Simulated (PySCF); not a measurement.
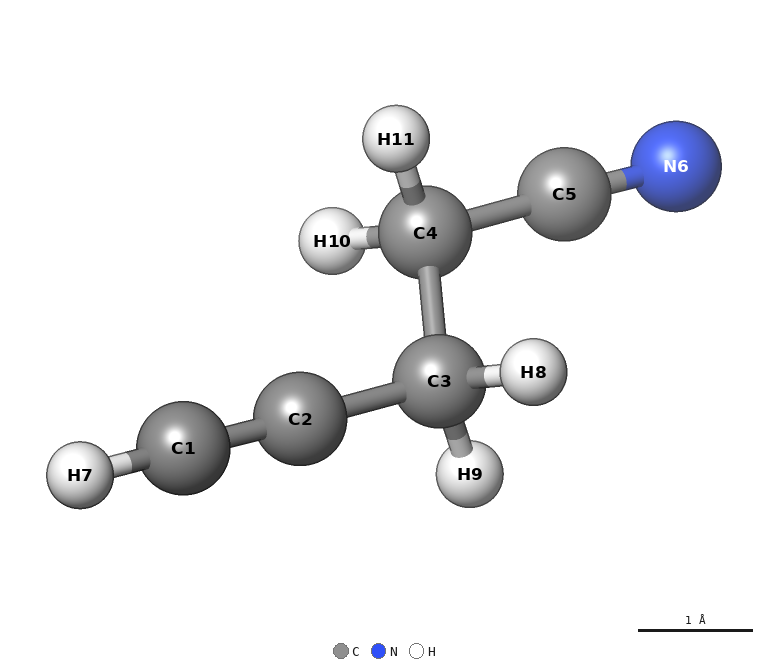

The atoms are numbered. The geometry was computed by an optimisation with PBE0-D3(BJ)/def2-SVP. No frequency run is at hand to confirm it as a minimum.

How are the neighbours of atom 3 arranged?

Answer. C3 has 4 neighbours (C2 at 1.46, C4 at 1.54, H8 at 1.10, H9 at 1.10 Å); the arrangement is tetrahedral.

How are the neighbours of atom 2 arranged?

Answer. C2 has 2 neighbours (C1 at 1.21, C3 at 1.46 Å); the arrangement is linear.

Describe the coordination of atom 1.

Answer. C1 has 2 neighbours (C2 at 1.21, H7 at 1.07 Å); the arrangement is linear.

Describe the coordination of atom 5.

Answer. C5 has 2 neighbours (C4 at 1.46, N6 at 1.16 Å); the arrangement is linear.

What is the dihedral angle C2–C3–C4–C5?

Answer. 180° in size, that is anti.

Cost: the PBE0-D3(BJ)/def2-SVP geometry optimisation behind this (11 atoms in its input) took 15 s of wall time on one thread (processor not recorded).
